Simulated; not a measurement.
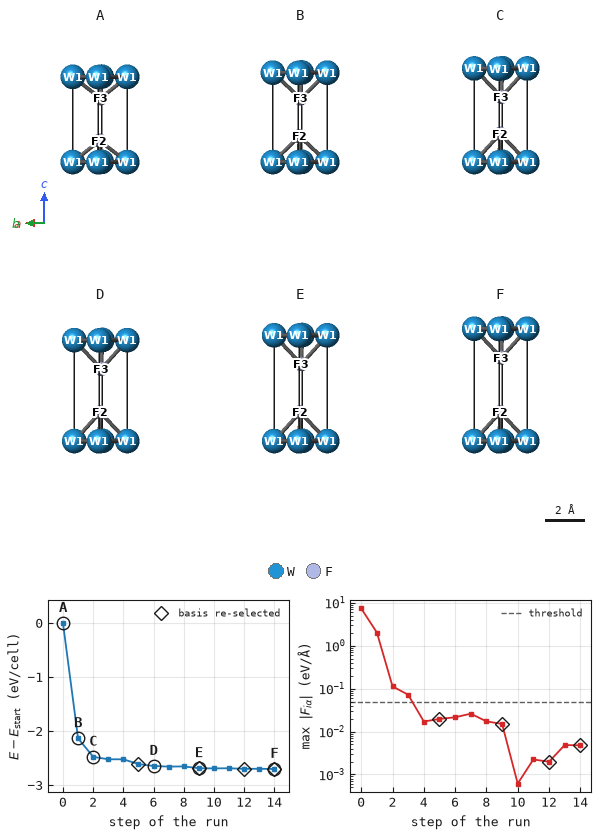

Frames of a relaxation of solid WF₂ (built on the cadmium iodide (1T) type) (coarse preliminary run), marked on the history of the run. A ball-and-stick model of the cell of the calculation, seen from a free direction.

All numbers below come from DFT PBEsol, scalar-relativistic, plane waves, PAW. Set-up: plane-wave cutoff 420 eV; k-point mesh 12 × 12 × 4; occupations gaussian; smearing width 0.1 eV; no spin polarisation; cell and atoms relaxed; force threshold 0.05 eV/Å; at most 80 steps.

Question: What happens along the run?

Answer: The largest moves relative to the cell, 0.036 Å, are those of F2 and F3. F2 goes along +c. W stays in place. The volume changes by +24.8 %, with a = b 2.831 → 2.755 Å (−2.7 %), c 4.429 → 5.836 Å (+31.8 %). Some distances before and after: W1–F2 1.980 → 2.192 Å, W1–W1 2.831 → 2.755 Å. Bond angles that change, for instance: W1–F2–W1 91.3° → 77.9°. The space group stays P-3m1 (No. 164). The energy falls by 2.700 eV per cell of the calculation in 10 accepted moves (14 points after the start). Largest force component: 7.3 eV/Å at the start, 0.0048 eV/Å at the end. The pressure goes from 62.20 to 0.12 GPa. At 4 points the geometry stayed and the basis and grid were re-selected for the new cell (energy shift of 88.1 meV per cell of the calculation at most each time). Cost: 95 s on 1 thread of Intel(R) Xeon(R) Processor @ 2.50GHz (Skylake/Cascade Lake), on a shared host, peak memory 0.38 GiB. Energy changes below include the shifts from bases selected anew. From step 0 to 1: F atoms move most (0.17 Å), volume +4.5 %, energy −2.132 eV per cell of the calculation. From step 1 to 2: F atoms move most (0.07 Å), volume −0.6 %, energy −0.343 eV per cell of the calculation. From step 2 to 6: F atoms move most (0.09 Å), volume +7.8 %, energy −0.170 eV per cell of the calculation. From step 6 to 9: F atoms move most (0.07 Å), volume +5.1 %, energy −40.9 meV per cell of the calculation. From step 9 to 14: F atoms move most (0.09 Å), volume +6.0 %, energy −14.0 meV per cell of the calculation.
